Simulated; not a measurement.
# B2H5N: molecular dynamics, part 2 of 2

Aim: follow the molecule's vibrations and see whether its bonds hold. The start is relaxed first. Runs: 150 steps of 0.25 fs under a Nosé-Hoover thermostat at 500 K; 150 steps of 0.5 fs at constant energy, with velocities drawn for 300 K. SMILES of the start: BBN.

RKS PBE/cc-pVDZ.

## Step 9: Frames and traces

The trajectory, every 8 steps (energies from step 0):

```
time (fs)  T (K)  potential energy change (meV/atom)  total energy change (meV/atom)
      0.0    300                                 0.0                            0.00
      4.0    179                                11.9                            0.16
      8.0    315                                -1.3                            0.08
     12.0    286                                 1.5                            0.18
     16.0    257                                 4.3                            0.12
     20.0    269                                 3.0                            0.06
     24.0    260                                 4.0                            0.15
     28.0    359                                -5.6                            0.04
     32.0    223                                 7.7                            0.17
     36.0    271                                 2.9                            0.06
     40.0    221                                 7.8                            0.07
     44.0    213                                 8.5                            0.12
     48.0    330                                -2.9                            0.04
     52.0    223                                 7.6                            0.20
     56.0    222                                 7.7                            0.13
     60.0    229                                 7.0                            0.11
     64.0    336                                -3.4                            0.10
     68.0    429                               -12.5                            0.00
     72.0    255                                 4.5                            0.13
     75.0    245                                 5.4                            0.11
```

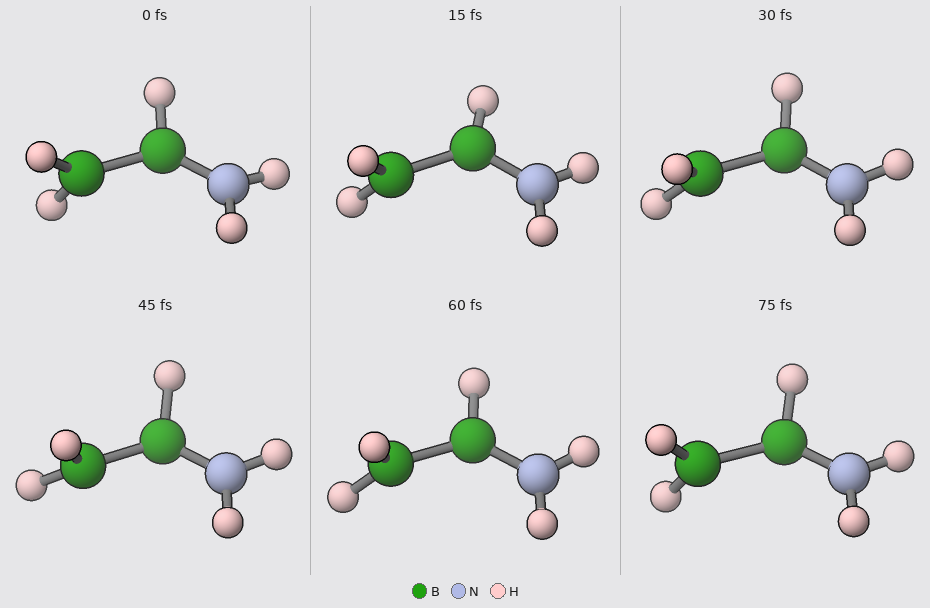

Six frames of the run, seen from a chosen angle. Sticks join atoms within a bonding distance in each frame.

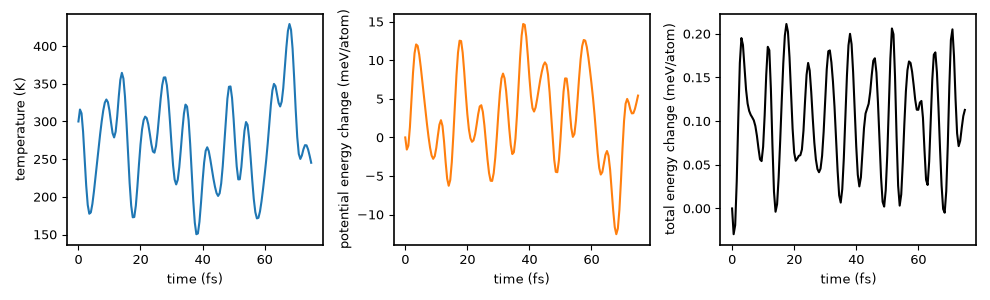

Time series of the run, each on its own scale.

## Step 10: Frames from the trajectory

Extended XYZ, with forces in eV/Å:

```xyz
8
time_fs=9.5 T=326 dE=-0.0195
B    -0.995    0.599   -0.781    1.051    0.273    0.830
B     0.359    0.272    0.162   -1.009   -0.500   -0.690
N     0.737   -0.943    0.711    1.389   -1.126    0.756
H    -0.796    0.657   -1.957   -0.158   -0.121   -0.701
H    -2.010    1.014   -0.336   -0.899    0.163    0.106
H     1.157    1.152    0.239    0.588    0.670    0.007
H     1.728   -1.113    1.013   -1.071    0.209   -0.015
H     0.183   -1.809    0.786    0.108    0.431   -0.293
8
time_fs=19.0 T=214 dE=0.0681
B    -0.983    0.617   -0.778   -0.558    0.079   -0.854
B     0.350    0.284    0.157    2.123   -0.084   -0.461
N     0.745   -0.954    0.716    0.271    0.061    0.452
H    -0.973    0.681   -2.055    0.155   -0.087    1.101
H    -2.091    0.836   -0.297    0.107    0.106   -0.060
H     1.382    1.079    0.149   -1.319   -0.260    0.274
H     1.642   -1.062    1.253   -1.063   -0.058   -0.751
H     0.172   -1.807    0.643    0.284    0.241    0.300
8
time_fs=28.0 T=359 dE=-0.0451
B    -0.995    0.633   -0.772   -0.422   -0.871   -0.003
B     0.417    0.262    0.114   -0.522    1.014   -0.291
N     0.733   -0.949    0.720    0.691   -1.261    1.015
H    -1.046    0.676   -2.000    0.203    0.197    0.144
H    -2.144    0.737   -0.279    0.702    0.235   -0.029
H     1.190    1.223    0.276   -0.111   -0.317    0.113
H     1.535   -1.101    1.387   -0.800    0.307   -0.967
H     0.168   -1.817    0.644    0.260    0.696    0.018
8
time_fs=37.5 T=166 dE=0.1057
B    -1.001    0.595   -0.769    1.115   -0.032    0.957
B     0.447    0.279    0.062   -1.896   -1.883    0.796
N     0.720   -0.952    0.731    0.727    0.282    0.184
H    -0.996    0.786   -1.920   -0.258    0.141   -1.371
H    -2.015    0.829   -0.159   -0.312   -0.016    0.132
H     1.004    1.230    0.446    1.127    1.112    0.109
H     1.534   -1.077    1.395   -1.142    0.019   -0.863
H     0.096   -1.774    0.644    0.638    0.378    0.056
8
time_fs=47.0 T=271 dE=0.0235
B    -0.960    0.573   -0.771   -0.156    1.077   -0.951
B     0.395    0.251    0.085    0.757    1.367    0.419
N     0.714   -0.923    0.718    1.155   -1.992    1.382
H    -1.091    0.863   -1.978    0.059   -0.423    0.541
H    -1.901    0.877   -0.071   -0.426   -0.059    0.046
H     1.122    1.269    0.422   -0.663   -0.803   -0.501
H     1.520   -1.086    1.385   -1.040    0.398   -0.940
H     0.164   -1.792    0.604    0.315    0.434    0.003
8
time_fs=56.0 T=222 dE=0.0613
B    -0.936    0.614   -0.790   -1.758    0.051   -0.555
B     0.357    0.255    0.129    1.070    0.443   -0.801
N     0.724   -0.944    0.723    1.059   -0.808    1.020
H    -1.205    0.724   -2.023    0.515   -0.067    0.937
H    -1.936    0.852   -0.064    0.329    0.155   -0.436
H     1.160    1.217    0.195   -0.393   -0.240    0.439
H     1.564   -1.004    1.366   -1.153   -0.174   -0.981
H     0.249   -1.849    0.539    0.331    0.640    0.378
8
time_fs=65.5 T=326 dE=-0.0190
B    -0.990    0.650   -0.806    0.266   -0.654    1.376
B     0.370    0.265    0.122   -0.848   -1.858   -0.129
N     0.747   -0.970    0.741    1.019    0.258    0.273
H    -1.065    0.589   -1.979   -0.010    0.121   -1.039
H    -1.992    0.996   -0.206   -0.114    0.226   -0.061
H     1.081    1.177    0.291    0.946    1.068    0.365
H     1.652   -1.060    1.296   -1.418    0.136   -0.860
H     0.290   -1.892    0.611    0.158    0.704    0.075
8
time_fs=75.0 T=245 dE=0.0434
B    -1.039    0.646   -0.789    1.434   -0.057    0.299
B     0.376    0.222    0.117   -0.776    1.457    0.675
N     0.769   -0.955    0.736    1.110   -1.442    0.559
H    -0.898    0.568   -1.989   -0.157   -0.071   -0.397
H    -2.027    1.247   -0.437   -0.168   -0.102    0.280
H     1.097    1.207    0.492   -0.353   -0.480   -0.766
H     1.709   -1.098    1.215   -1.515    0.310   -0.623
H     0.222   -1.832    0.677    0.425    0.385   -0.027
```

Reading of run 2. The temperature starts at 300 K and averages 269 K in the second half, where it ranges from 150 to 429 K. The total energy strays from its start by at most 0.21 meV/atom, 0.8 % of the mean kinetic energy, so a step of 0.5 fs is short enough over this time. The bonding pattern survives the run.

## Step 11: What came out

This closing draws on all 2 parts.

```
                                     quantity                                    value
                      relaxation of the start                 12 moves, 1.367 eV lower
                                run 1: length                     150 steps of 0.25 fs
      run 1: temperature, first and last step                            500 and 275 K
              run 1: temperature, second half            mean 248 K, from 173 to 327 K
         run 1: potential energy, second half  +25 meV/atom from this run's first step
run 1: largest change of the conserved energy                            0.03 meV/atom
                run 1: bonds formed or broken                                        0
                                run 2: length                      150 steps of 0.5 fs
      run 2: temperature, first and last step                            300 and 245 K
              run 2: temperature, second half            mean 269 K, from 150 to 429 K
         run 2: potential energy, second half   +3 meV/atom from this run's first step
    run 2: largest change of the total energy                            0.21 meV/atom
                run 2: bonds formed or broken                                        0
```

Mean temperatures of the second halves: 248 K, 269 K. No bond formed or broke in any run. 75 fs on 8 atoms is far too short and small for converged averages. The nuclei move classically, without zero-point motion, which matters most for hydrogen.

Wall-clock times with 8 atoms in the input: PBE/cc-pVDZ relaxation, 24 s; PBE/cc-pVDZ dynamics (2 runs), 3.7 min each. They ran on one thread of Intel Xeon Platinum 8259CL (Skylake/Cascade Lake). Launch command: `dft run input.yaml --threads 1 --pin off --max-ram 2048MiB --backend cpu --events-out ev --progress --plain --runs-dir out`. The times give a sense of scale, and aren't a controlled comparison. The hosts were shared with other jobs. The program was a development build.
